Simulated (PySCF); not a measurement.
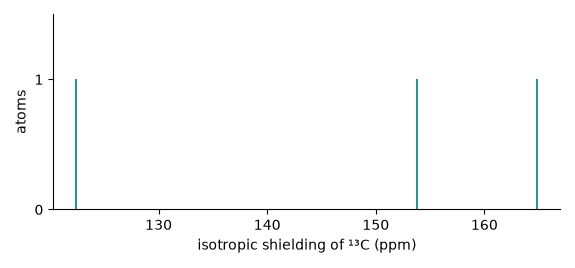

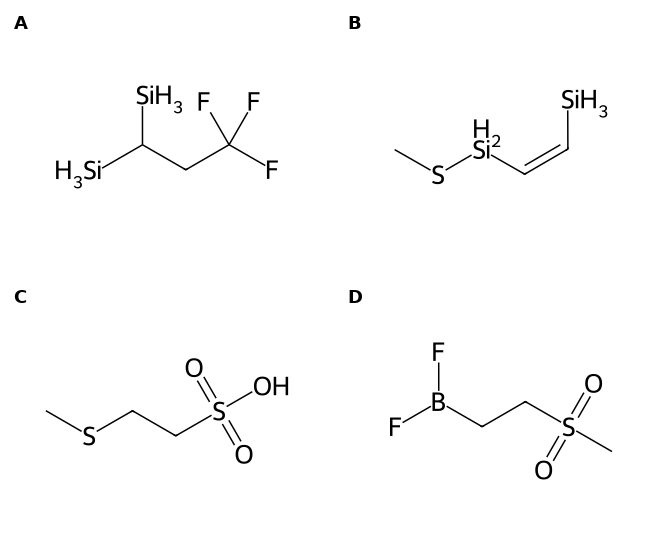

The sticks are computed shieldings of one of the molecules, for one fixed geometry (GFN2-xTB) with near-equal lines merged to their mean. Low shielding means a high chemical shift. Method: GIAO PBE0/pcSseg-1 NMR shielding, non-relativistic, gas phase (PySCF 2.14.0).

**Match the spectrum to a structure.**

C, `CSCCS(=O)(=O)O`. Its 3 C atoms give lines at 122.4, 153.8, 164.9 ppm.

The geometry is semi-empirical. Around Si such bond lengths and angles can be off by a tenth of an ångström or more and by several degrees, and values that hang on the shape move with them.

Cost: 4 timed runs behind this (PBE0/pcSseg-1 NMR shielding; inputs of 16 to 17 atoms) took 24 to 31 s of wall time each, on one thread of Arm Neoverse V1 or Arm Neoverse V2. The hosts were shared, so the times are rough.
